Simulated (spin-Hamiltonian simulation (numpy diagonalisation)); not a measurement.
# Simulated EPR of Cr³⁺

A spin Hamiltonian for Cr³⁺, solved numerically at 9.4 GHz and averaged over a powder, gives this EPR spectrum. It is a simulation with set parameters, not a fit to a sample.

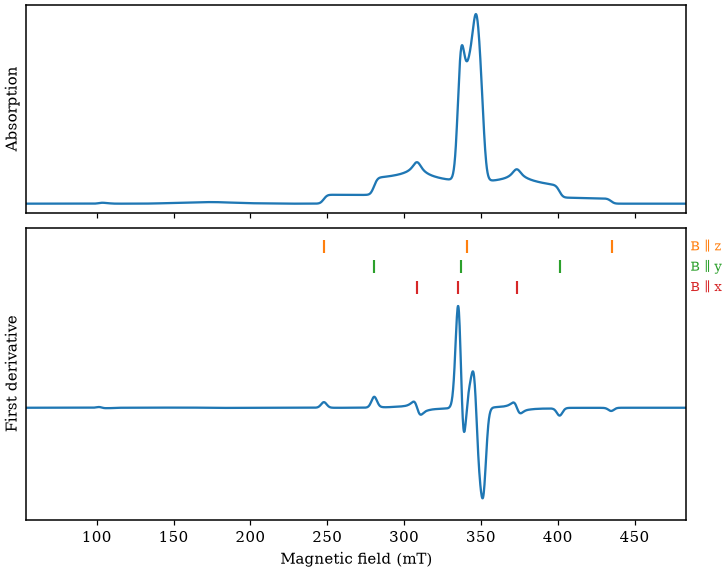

Parameters: spin S = 3/2; g = 1.9698, 1.9708 and 1.9677 along x, y and z; D = −1290 MHz; E = −129 MHz; A(⁵³Cr) = 52.3 MHz for the 9.5 % of Cr atoms that are ⁵³Cr; line width 3.5 mT from peak to peak.

The marks above the curve show where single crystallites absorb with the field along the named axis, hyperfine splitting left out. |D| is a sizeable part of the microwave quantum (1.29 GHz against 9.4 GHz), so many lines appear far from the 341 mT that g alone would give: the marked ones lie between 248 and 435 mT. Peaks without a mark come from field directions between the axes.
